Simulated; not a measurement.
## WS2/WS2 (bilayer of trigonal-prismatic sheets, stacked parallel): band gap by G0W0 on PBE

Aim: the quasiparticle gap of WS2/WS2 (bilayer of trigonal-prismatic sheets, stacked parallel), starting from PBE.

Method: PBE, then G0W0 on it, plane waves, PAW.

## Step 1: The structure

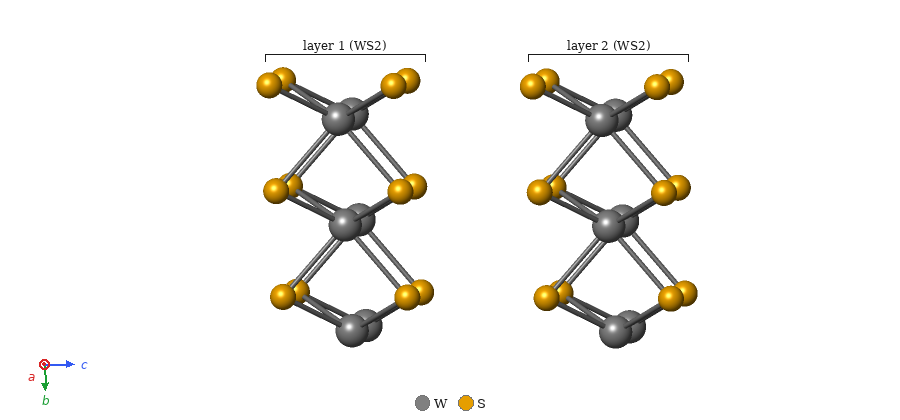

The starting structure, seen from the side, with the c axis across the page (tungsten grey, sulfur orange). 2×3×1 cells are drawn.

The cell holds 6 atoms: 2 W and 4 S. Its edges and angles: a = 3.157 Å, b = 3.157 Å, c = 42.900 Å, α = 90.0°, β = 90.0°, γ = 120.0°. Regions: layer 1 (WS2), 3 atoms (1 W and 2 S); layer 2 (WS2), 3 atoms (1 W and 2 S). Vacuum lies along c.

Coordinates:

```cif
data_structure
_symmetry_space_group_name_H-M 'P 1'
_symmetry_Int_Tables_number 1
_cell_length_a 3.1570
_cell_length_b 3.1570
_cell_length_c 42.9000
_cell_angle_alpha 90.000
_cell_angle_beta 90.000
_cell_angle_gamma 120.000
_cell_volume 370.28
loop_
_atom_site_label
_atom_site_type_symbol
_atom_site_fract_x
_atom_site_fract_y
_atom_site_fract_z
_atom_site_occupancy
W1 W 0.33333 0.66667 0.42210 1
S2 S 0.66667 0.33333 0.45882 1
S3 S 0.66667 0.33333 0.38535 1
W4 W 0.33333 0.66667 0.57790 1
S5 S 0.66667 0.33333 0.61465 1
S6 S 0.66667 0.33333 0.54118 1
```

The structure was relaxed with PBE-D3(BJ). The runs that relaxed it are not among those shown. Spin-orbit coupling is left out unless a step names it. The Coulomb interaction is cut off across the vacuum.

## Step 2: The PBE band structure

Levels along a band path and on the mesh show where this functional puts the band edges.

This step: DFT, PBE, plane waves, PAW; PAW set soft_1.

input.yaml

```yaml
crystal:
  lattice:
    - [3.1569631836, 0.0, 0.0]
    - [-1.5784815918, 2.7340103158, 0.0]
    - [0.0, 0.0, 42.9]
  atoms:
    - { symbol: W, position: [0.3333333333, 0.6666666667, 0.4221039433] }
    - { symbol: S, position: [0.6666666667, 0.3333333333, 0.4588163664] }
    - { symbol: S, position: [0.6666666667, 0.3333333333, 0.385347574] }
    - { symbol: W, position: [0.3333333333, 0.6666666667, 0.5778960567] }
    - { symbol: S, position: [0.6666666667, 0.3333333333, 0.614652426] }
    - { symbol: S, position: [0.6666666667, 0.3333333333, 0.5411836336] }
  periodic: [true, true, false]
kpoints:
  mp_grid: { grid: [9, 9, 1] }
  band_path:
    path:
      - [0, 0, 0]
      - [0.5, 0, 0]
      - [0.3333333333333, 0.3333333333333, 0]
      - [0, 0, 0]
    npoints: 10
hamiltonian:
  xc: pbe
  pseudopotentials: { kind: paw, paw: { folder: soft_1 } }
scf:
  occupations: { method: fermi_dirac, width: 0.02 }
  n_extra_bands: 6
output:
  eigenvalues: true
  write_density: true
  write_potential: true
  elf: true
  volumetric_format: npy
```

Started as:

```sh
$ dft run input.yaml --threads 3 --pin off --max-ram 92160MiB --backend cuda --events-out ev --progress --plain --runs-dir out --devices 1 --max-vram 13GiB
```

Numbers of over 12 decimals in the logs are rounded to 6 here.

What it wrote:

```text
scf.n_extra_bands = 6 over 26 filled bands (N_el = 52.0): the run solves 32 bands
GPUs: using 1 of 1 available (devices: 1).
Engine: dft, x86_64-unknown-linux-gnu
Pseudopotentials: kind: paw
Pseudopotential: W, paw, valence charge 14, recommended cutoff 420 eV (normal), soft_1/W.paw
Pseudopotential: S, paw, valence charge 6, recommended cutoff 420 eV (normal), soft_1/S.paw
Functional definition: PBE
  parameter kappa = 0.804
  parameter beta = 0.066725
  exchange = pbe_x(kappa = kappa, mu = beta*pi^2/3)
  correlation = pbe_c(beta = beta)
device memory: the entry about to start is reckoned to put 3.1 GiB on a device that reports 56.5 GiB free (of which the cap on the GPU budget leaves the run 13.0 GiB)
GPU FFT provider: cuFFT
GPU libraries: cuBLAS 13.8.2, cuFFT 12.4.0, cuSOLVER 12.3.4
Crystal: 6 atoms, lattice volume = 370.277 Å³
Basis set: ecut = 420 eV, 7163 PW (Γ)
Bands: 32, of which v1, the nominal top of the filled ones, is band 26 counted from 1 (25 counted from 0)
Symmetry: 12 space group operations
Space group: P-6m2 (ITA 187), of the structure as read, at distance tolerance 7.2e-5 Å
k-points: 12 of 81 (time reversal used)
Non-local potential: W, projectors of the file, l = 0: 3, l = 1: 2, l = 2: 2, l = 3: 1
Non-local potential: S, projectors of the file, l = 0: 2, l = 1: 2, l = 2: 1
PAW form: soft (Blöchl's): semilocal exchange-correlation on the pseudo side does not see the compensation charge
PAW one-centre angular grid: W, 590 points (default); XC on 64 Gauss nodes
PAW one-centre angular grid: S, 110 points (default); XC on 64 Gauss nodes
Initial density: superposition of atomic densities (neutral atoms: chi_scale 0, normalization atom)
Initial wavefunctions: pseudopotential atomic-orbital guess
GPU buffer pool allocated for 165888 grid points (all kernels)
GPU transforms: local potential and band sums: pruned to the plane-wave sphere, on 24×24×288
Functional: x = pbe(κ = 0.804, μ = 0.219515), c = pbe(β = 0.066725)
SCF iter   1: F=—  HF=-24385.837468 eV  |F-HF|=—  |Δ(HF+E_count)|=         —  Δρ=2.53e-2  dr2=2.71e0  ethr=3.10e-3  ⟨swp⟩=16.2  Hψ=3313  notcnv=0
preconditioner: auto → Resta (q_TF=auto, 1.967 Å⁻¹)  ε∞=2.8  [insulator: Δε(μ)=1.656 eV  Ē_g=8.729 eV  σ=0.020 eV  W_gap=1.00  n_scr=26 (ndim 8)  ℏωp=11.6 eV  f_vac=0.681  D(μ)=0.00/eV (n_scr^D=0)  ε∞_Penn≈2.8  vacuum switching on, ρ_ref=5.5e-3 e/Å³]
SCF iter   2: F=—  HF=-24385.114484 eV  |F-HF|=—  |Δ(HF+E_count)|=   7.23e-1  Δρ=1.06e-2  dr2=6.27e-1  ethr=3.10e-3  ⟨swp⟩=3.9  Hψ=1047  notcnv=0
SCF iter   3: F=—  HF=-24385.038970 eV  |F-HF|=—  |Δ(HF+E_count)|=   7.55e-2  Δρ=6.47e-3  dr2=2.38e-1  ethr=1.21e-3  ⟨swp⟩=4.2  Hψ=897  notcnv=0
SCF iter   4: F=—  HF=-24385.006687 eV  |F-HF|=—  |Δ(HF+E_count)|=   3.23e-2  Δρ=2.03e-3  dr2=1.10e-2  ethr=4.57e-4  ⟨swp⟩=3.8  Hψ=898  notcnv=0
SCF iter   5: F=—  HF=-24385.006152 eV  |F-HF|=—  |Δ(HF+E_count)|=   5.35e-4  Δρ=2.67e-4  dr2=7.38e-4  ethr=2.12e-5  ⟨swp⟩=3.7  Hψ=1032  notcnv=0
SCF iter   6: F=—  HF=-24385.006364 eV  |F-HF|=—  |Δ(HF+E_count)|=   2.13e-4  Δρ=1.84e-4  dr2=1.19e-3  ethr=1.42e-6  ⟨swp⟩=3.8  Hψ=929  notcnv=0
SCF iter   7: F=—  HF=-24385.006353 eV  |F-HF|=—  |Δ(HF+E_count)|=   1.10e-5  Δρ=6.35e-5  dr2=8.13e-5  ethr=1.42e-6  ⟨swp⟩=2.7  Hψ=533  notcnv=0
SCF iter   8: F=—  HF=-24385.006515 eV  |F-HF|=—  |Δ(HF+E_count)|=   1.61e-4  Δρ=2.16e-5  dr2=7.31e-6  ethr=1.56e-7  ⟨swp⟩=3.0  Hψ=703  notcnv=0
SCF iter   9: F=—  HF=-24385.006515 eV  |F-HF|=—  |Δ(HF+E_count)|=   5.39e-8  Δρ=3.32e-6  dr2=2.08e-7  ethr=1.41e-8  ⟨swp⟩=3.3  Hψ=797  notcnv=0
SCF iter  10: F=-24385.006515 eV  HF=-24385.006515 eV  |F-HF|=3.15e-8  |Δ(HF+E_count)|=   3.38e-8  Δρ=1.86e-6  dr2=3.85e-8  ethr=1.92e-10  ⟨swp⟩=8.3  Hψ=1602  notcnv=0
SCF 1 converged in 10 iterations: F = -24385.006515 eV  dr2 = 3.85e-8
  greatest PAW one-centre occupation: 0.999 electrons in one spin orbital (limit 2), on the W atom at site 3 (counted from 0), in its partial waves of l = 0
device memory: the entry about to start is reckoned to put 3.9 GiB on a device that reports 54.3 GiB free (of which the cap on the GPU budget leaves the run 13.0 GiB)
NSCF: frozen V_eff on 31 k-points
WARN: The output density's exchange-correlation potential varies sharply where the density is thin. Do not read a vacuum level from v_tot or v_xc, or from such a field of the output density. On a cell that repeats whose density bears no net charge and no dipole along the vacuum's axis use v_es (v_loc + v_h of the components); under efield.dipole_correction with no amplitude use v_es + v_field, which holds any externa [...]
SCF converged after 10 iterations
Free energy (F): -24385.006515 eV
Harris-Foulkes:  -24385.006515 eV  (|F-HF|=3.15e-8)
Internal energy: -24385.006515 eV  (E = F + TS)
E sigma→0 (E₀):  -24385.006515 eV
Fermi energy:    -4.659810 eV
--- Per-component energies (eV) ---
  E_band       = -1244.477881
  E_kinetic    = 1269.022534
  E_local      = -191953.612178  (includes V_loc(G=0)·N_el)
  E_nonlocal   = 87.671323
  E_hartree    = 95255.040893
  E_xc         = -892.058788
  E_vxc        = -795.049602  (∫ρ·V_xc dr)
  E_paw        = -19589.418502  (= ΣΔE_a)
  E_vpaw       = -362.542512  (= ΣTr[D̂ρ^β])
  E_aug_tail   = 0.000309  (compensation charges beyond the density's cutoff)
  E_ewald      = 91438.347894
  E_smearing   = -0.000000  (= −TS)
  E_closure    = 0.000000  (closes the sum)
  Σ components = -24385.006515   (vs F -24385.006515, Δ=0.00e0)
--- Band table (eV; the first three rows and the last of 12) ---
  k-point 0: bands = [... 22 lower, -7.2480, -7.2480, -6.0068, -5.5057, -2.7620, -2.7620, -2.7286, -2.7286, ... 2 higher]
  k-point 1: bands = [... 22 lower, -7.2125, -6.9043, -6.0659, -5.6764, -3.1579, -2.9810, -2.9019, -2.8111, ... 2 higher]
  k-point 2: bands = [... 22 lower, -7.4975, -7.0852, -6.4902, -6.3140, -3.6047, -3.2332, -3.0875, -3.0420, ... 2 higher]
  k-point 11: bands = [... 22 lower, -8.3089, -7.9233, -5.7115, -5.6653, -3.7570, -3.7564, -2.5707, -2.2478, ... 2 higher]
```

Elapsed: 18 s, on 1 × NVIDIA H100 80GB HBM3 (shared by 6 runs) with 3 threads of AMD EPYC 7R13 (Zen 3), shared host; peak memory 0.99 GiB.

This step gave:

```
filled bands                    : 26
gap                             : 1.661 eV
valence top at                  : Γ
conduction bottom at            : k = (0.167, 0.167, 0.000)
least direct gap                : 1.908 eV
cell height                     : 42.9 Å
thickness between outer atoms   : 9.837 Å
ionisation potential (top face) : 5.506 eV
electron affinity (top face)    : 3.844 eV
```

Over mesh and path the gap is 1.661 eV, from k = Γ to k = (0.167, 0.167, 0.000). The least direct gap found is 1.908 eV, at k = (0.333, 0.333, 0.000). On the 9×9×1 mesh alone the same run gives 1.747 eV, so that mesh misses an edge of PBE: 1.747 − 1.661 = +0.086 eV. The program's warnings for this run: xc potential rough in thin density.

The electronic bands at the labelled points (eV, zero at the top of the highest nominally filled band):

```csv
point,band 23,band 24,band 25,band 26,band 27,band 28,band 29,band 30
Γ,-1.74,-1.74,-0.50,0.00,2.74,2.74,2.78,2.78
M,-1.41,-1.38,-1.22,-1.02,2.78,2.79,3.11,3.25
K,-2.80,-2.42,-0.21,-0.16,1.75,1.75,2.93,3.26
Γ,-1.74,-1.74,-0.50,0.00,2.74,2.74,2.78,2.78
```

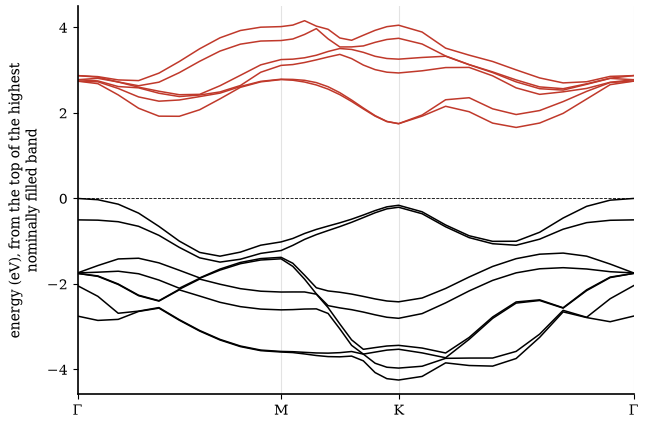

Electronic bands along the path; lines of filled and empty bands in two colours.

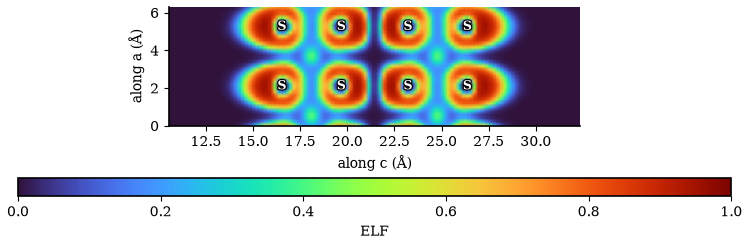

ELF in the ca plane at fractional y = 0.333, with atoms of S within 0.2 Å of it. It is the smooth field of the valence electrons, not physical close to the nuclei. The far vacuum is left out of the map.

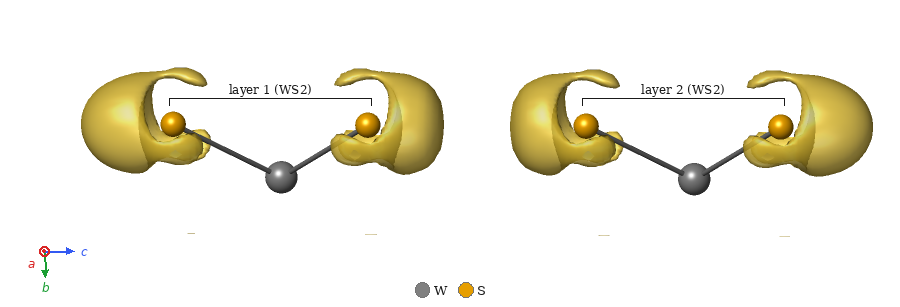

Surface of ELF = 0.85.

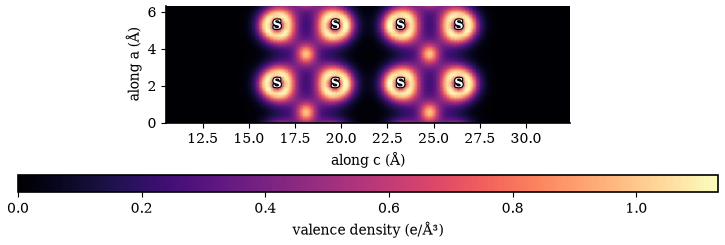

Valence density in the ca plane at fractional y = 0.333, with atoms of S within 0.2 Å of it. It is the smooth field of the valence electrons, not physical close to the nuclei. The far vacuum is left out of the map.

## Step 3: G0W0 on the 9×9×1 mesh

G0W0 replaces the xc potential by a self-energy built once from the orbitals of the start. Levels are corrected in the window of bands that the input names, at points of the mesh.

This step: G0W0 on PBE, plane waves, PAW; PAW set soft_1.

input.yaml, the sections that differ from step 2:

```yaml
kpoints:
  mp_grid: { grid: [9, 9, 1] }
scf:
  occupations: { method: fixed }
  convergence: { dr2_threshold: 1.0e-10 }
gw:
  n_empty_bands: 601
  ecut_chi: 80.0
  qp_bands: [v2, c2]
  qp_kpoints: band_edges
  screening: { model: contour_deformation }
# crystal, hamiltonian: as in step 2
# output: removed
```

What it wrote:

```text
GPUs: using 1 of 1 available (devices: 1).
[...]
GPU FFT provider: cuFFT
GPU libraries: cuBLAS 13.8.2, cuFFT 12.4.0, cuSOLVER 12.3.4
Crystal: 6 atoms, lattice volume = 370.277 Å³
Basis set: ecut = 420 eV, 7163 PW (Γ)
Bands: 32, of which v1, the nominal top of the filled ones, is band 26 counted from 1 (25 counted from 0)
Symmetry: 12 space group operations
[...]
k-points: 12 of 81 (time reversal used)
[...]
GPU buffer pool allocated for 165888 grid points (all kernels)
[...]
SCF iter   1: F=—  HF=-24385.836812 eV  |F-HF|=—  |Δ(HF+E_count)|=         —  Δρ=2.52e-2  dr2=2.70e0  ethr=3.10e-3  ⟨swp⟩=7.3  Hψ=2426  notcnv=0  defer=32
[...]
SCF iter  14: F=-24385.006515 eV  HF=-24385.006515 eV  |F-HF|=2.18e-10  |Δ(HF+E_count)|=  2.91e-11  Δρ=1.61e-8  dr2=2.86e-12  ethr=1.00e-12  ⟨swp⟩=4.0  Hψ=961  notcnv=0
SCF 1 converged in 14 iterations: F = -24385.006515 eV  dr2 = 2.86e-12
[...]
NSCF: frozen V_eff on 12 k-points, pencils in batches of 32, up to order 128
the band table was solved once the SCF had ended and its energy, with any forces and stress, was formed, with the checks that follow a solve (2343 applications of the Hamiltonian). They found nothing against the state; the energy, forces and stress were not computed again (output.eigenvalues in the input reference)
[...]
NSCF: frozen V_eff on 12 k-points
G₀W₀ screening: q 1/12
[... further progress lines ...]
[...]
SCF converged after 14 iterations
Free energy (F): -24385.006515 eV
[...]
Internal energy: -24385.006515 eV  (E = F + TS)
E sigma→0 (E₀):  -24385.006515 eV
Fermi energy:    -5.505543 eV
[...]
--- Band table (eV; the first three rows and the last of 12) ---
  k-point 0: bands = [... 22 lower, -7.2478, -7.2478, -6.0067, -5.5055, -2.7619, -2.7619, -2.7285, -2.7285, ... 2 higher]
  k-point 1: bands = [... 22 lower, -7.2124, -6.9042, -6.0658, -5.6763, -3.1577, -2.9809, -2.9018, -2.8110, ... 2 higher]
  k-point 2: bands = [... 22 lower, -7.4973, -7.0851, -6.4901, -6.3139, -3.6046, -3.2331, -3.0874, -3.0418, ... 2 higher]
  k-point 11: bands = [... 22 lower, -8.3088, -7.9232, -5.7113, -5.6652, -3.7569, -3.7563, -2.5706, -2.2477, ... 2 higher]
--- G₀W₀: contour deformation, 7 samples at zero and on the imaginary axis and 2 off it, 81 q-points, 601 empty bands' worth ---
  eigenvalues of the whole cell's RPA ε∞ on this k-mesh (on a slab, of 1 + 4πα/V) = 1.2342, 4.5868, 4.5868; static W/v taken at q = 0 is 0.388708
  bands read: the sum over 627 bands ends inside a degenerate multiplet in 1 slot, whose members it reads at an even weight; the widest, k=0: bands 627 to 628 (counted from 1) at 1/2 each
  gw.qp_kpoints: band_edges: 10 of 12 stored k-points solved, in 1 pass; an edge of the gap read off the rows below is read off those points alone
    valence top: of the k-points left out ik 8 came nearest to being solved in a further pass, in band 26 (counted from 1, as in the quasiparticle table): it holds the edge there only if its correction is more favourable than any solved in that band by at least 0.668 eV; those differ by 0.098 eV
    conduction bottom: of the k-points left out ik 8 came nearest to being solved in a further pass, in band 27 (counted from 1, as in the quasiparticle table): it holds the edge there only if its correction is more favourable than any solved in that band by at least 0.871 eV; those differ by 0.172 eV
    ik  band        ε_KS         Σx   Σc(E_QP)       V_xc       Z   E_QP_lin       E_QP  E_QP is
     0    25     -6.0067   -18.0362     0.9556   -16.8262  0.7438    -6.2623    -6.2611  root
     0    26     -5.5055   -18.8806     0.7750   -17.9223  0.7463    -5.6893    -5.6888  root
     0    27     -2.7619   -13.6759    -4.0085   -18.3099  0.7458    -2.1275    -2.1364  root
     0    28     -2.7619   -13.6759    -4.0085   -18.3099  0.7458    -2.1275    -2.1364  root
     1    25     -6.0658   -18.4228     1.0122   -17.1721  0.7427    -6.3053    -6.3043  root
     1    26     -5.6763   -19.1057     0.8848   -18.0397  0.7451    -5.8579    -5.8574  root
     1    27     -3.1577   -13.2026    -3.7206   -17.4359  0.7445    -2.6393    -2.6451  root
     1    28     -2.9809   -13.4199    -3.8134   -17.7856  0.7416    -2.4213    -2.4286  root
     2    25     -6.4901   -18.9083     1.2282   -17.4556  0.7379    -6.7156    -6.7146  root
     2    26     -6.3139   -19.1484     1.1724   -17.7754  0.7405    -6.5153    -6.5145  root
     2    27     -3.6046   -12.6969    -3.6381   -16.7885  0.7528    -3.1471    -3.1511  root
     2    28     -3.2331   -13.2994    -3.7747   -17.5857  0.7447    -2.7155    -2.7215  root
     3    25     -6.9810   -18.5408     1.4577   -16.8200  0.7342    -7.2459    -7.2441  root
     3    26     -6.8493   -18.7374     1.4415   -17.0440  0.7370    -7.1026    -7.1011  root
     3    27     -3.2692   -13.3060    -3.9253   -17.7177  0.7469    -2.7775    -2.7828  root
     3    28     -3.0775   -15.3757    -4.0859   -20.0536  0.7373    -2.4770    -2.4855  root
     5    25     -6.2993   -18.9567     1.1534   -17.5831  0.7396    -6.5204    -6.5195  root
     5    26     -6.0751   -19.3042     1.0887   -18.0275  0.7423    -6.2637    -6.2631  root
     5    27     -3.6027   -12.7979    -3.5693   -16.8312  0.7519    -3.1346    -3.1388  root
     5    28     -3.3146   -13.3860    -3.6742   -17.5824  0.7452    -2.7864    -2.7923  root
     6    25     -6.6542   -19.3465     1.3469   -17.7860  0.7363    -6.8688    -6.8678  root
     6    26     -6.5575   -19.4719     1.3344   -17.9337  0.7379    -6.7621    -6.7613  root
     6    27     -3.7590   -13.0092    -3.5772   -17.0480  0.7539    -3.2934    -3.2974  root
     6    28     -3.4676   -13.6866    -3.7186   -17.9280  0.7476    -2.9391    -2.9448  root
     7    25     -6.5328   -18.9081     1.3646   -17.2961  0.7415    -6.7815    -6.7802  root
     7    26     -6.4472   -19.0540     1.3382   -17.4789  0.7425    -6.6852    -6.6841  root
     7    27     -3.2792   -14.0293    -3.8856   -18.4217  0.7463    -2.7668    -2.7725  root
     7    28     -3.0383   -14.6772    -3.9865   -19.2106  0.7399    -2.4841    -2.4914  root
     9    25     -6.4809   -19.2212     1.2019   -17.8174  0.7392    -6.6835    -6.6827  root
     9    26     -6.4349   -19.3360     1.2029   -17.9379  0.7396    -6.6309    -6.6301  root
     9    27     -3.5714   -13.2978    -3.6038   -17.3579  0.7530    -3.1111    -3.1151  root
     9    28     -3.2277   -13.8392    -3.7238   -18.0665  0.7459    -2.7186    -2.7242  root
    10    25     -6.0986   -18.7065     0.8456   -17.6648  0.7460    -6.2954    -6.2948  root
    10    26     -6.0424   -18.8665     0.8333   -17.8484  0.7462    -6.2278    -6.2273  root
    10    27     -3.3059   -15.5649    -3.7682   -19.8676  0.7425    -2.7653    -2.7715  root
    10    28     -3.2214   -15.8750    -3.8144   -20.2394  0.7403    -2.6647    -2.6715  root
    11    25     -5.7113   -18.7404     0.5199   -18.0542  0.7491    -5.8779    -5.8775  root
    11    26     -5.6652   -18.8836     0.5076   -18.2219  0.7490    -5.8196    -5.8192  root
    11    27     -3.7569   -15.8357    -3.5368   -19.9131  0.7491    -3.2111    -3.2164  root
    11    28     -3.7563   -15.8439    -3.5334   -19.9179  0.7491    -3.2105    -3.2158  root
```

Wall time 3.8 min (1 × NVIDIA H100 80GB HBM3 (shared by 6 runs) with 3 threads); peak memory 3 GiB.

This step gave:

```yaml
bands_summed: 627
plane_waves_in_the_screening_matrix: 579
q_points_in_the_mesh: 81
g0w0_gap_over_the_corrected_points: 2.391 eV
k_of_the_valence_top: 0, 0, 0
k_of_the_conduction_bottom: 0.1111, 0.2222, 0
starting_gap_on_the_mesh: 1.747 eV
z_at_the_valence_top: 0.7463
z_at_the_conduction_bottom: 0.7539
least_direct_g0w0_gap_over_the_corrected_points: 2.603 eV
```

Over 10 of 12 irreducible mesh points the G0W0 gap is 2.391 eV, from k = Γ to k = (0.111, 0.222, 0.000). The PBE gap of this run on the mesh is 1.747 eV. The two states that bound the G0W0 gap lie that far apart at the start, so the correction of the gap is 2.391 − 1.747 = +0.644 eV.

Labels follow the order of the start: v1 is the top filled band, c1 the lowest empty one; levels that stay degenerate share a row, the window can cut a multiplet, doubted levels are not marked in this list, bands outside the window were not corrected, and the list may be a part of the corrected levels. Levels before and after the correction, in eV, zero at the valence-band top of each column:

```csv
,conduction bottom,valence top
Kohn-Sham,1.75,0.00
G0W0,2.39,0.00
```

```csv
,level,occupation,energy (eV)
Kohn-Sham,Γ v2,2,-0.501
Kohn-Sham,Γ v1,2,0.000
Kohn-Sham,Γ c1-c2,0,2.744
Kohn-Sham,(0.111 0.222 0) v2,2,-1.149
Kohn-Sham,(0.111 0.222 0) v1,2,-1.052
Kohn-Sham,(0.111 0.222 0) c1,0,1.747
Kohn-Sham,(0.111 0.222 0) c2,0,2.038
G0W0,Γ v2,2,-0.572
G0W0,Γ v1,2,0.000
G0W0,Γ c1-c2,0,3.552
G0W0,(0.111 0.222 0) v2,2,-1.179
G0W0,(0.111 0.222 0) v1,2,-1.073
G0W0,(0.111 0.222 0) c1,0,2.391
G0W0,(0.111 0.222 0) c2,0,2.744
```

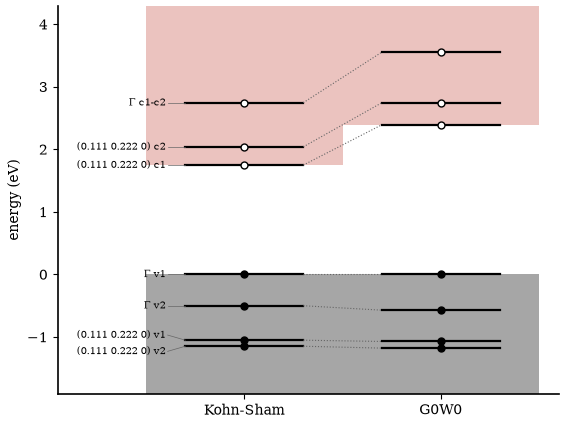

Levels before and after the correction. Shaded: valence and conduction bands. Filled marks are occupied levels, open marks empty ones.

The parts of the quasiparticle energy for the two states that bound the G0W0 gap, in eV on the run's own scale (QP = start + Σx + Σc − Vxc, with Σc at the quasiparticle energy):

```csv
edge,k,band,start,Σx,Σc,Vxc,Z,QP
valence top,Γ,26,−5.505,−18.881,0.775,−17.922,0.746,−5.689
conduction bottom,"(0.111, 0.222, 0.000)",27,−3.759,−13.009,−3.577,−17.048,0.754,−3.297
```

[end of part 1 of 2]

[Paths, hosts, dates, memory and timing lines, banners, echoed tables and standing remarks are left out of the program output.]

[Logs are printed without paths, hosts, clocks, repeated set-up lines and the standing remarks that a program may print on its own settings, such as how far it seeks lower states.]

[Runs of the session that timed out or met a known fault of the program may be left out.]

[Cells called generated may have been cut or substituted from an entry of the Crystallography Open Database or the Materials Project.]

[Hosts, paths, dates, database ids (printed as entryN), source tags and the programs' standing remarks are cut or masked in the printed files.]
